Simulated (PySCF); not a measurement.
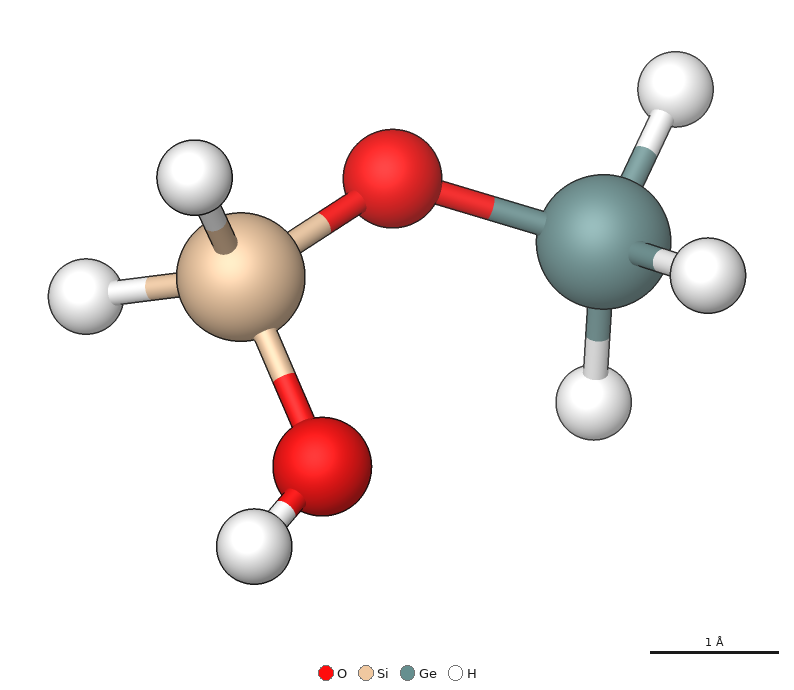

Computed geometry: PBE0-D3(BJ)/def2-SVP optimisation. No frequency run is at hand to confirm it as a minimum.

Description:

It has 10 atoms: 1 germanium, 6 hydrogen, 2 oxygen and 1 silicon (GeH₆O₂Si). Its SMILES string is `O[SiH2][O][GeH3]`. Among its groups: Si–H bond, Si–O bond. This geometry has Cs symmetry. Coordination: 2 O bent; 1 Si tetrahedral; 1 Ge tetrahedral.

Time and hardware: the PBE0-D3(BJ)/def2-SVP geometry optimisation behind this (10 atoms in its input) took 19 s (wall time) on one thread (processor not recorded).
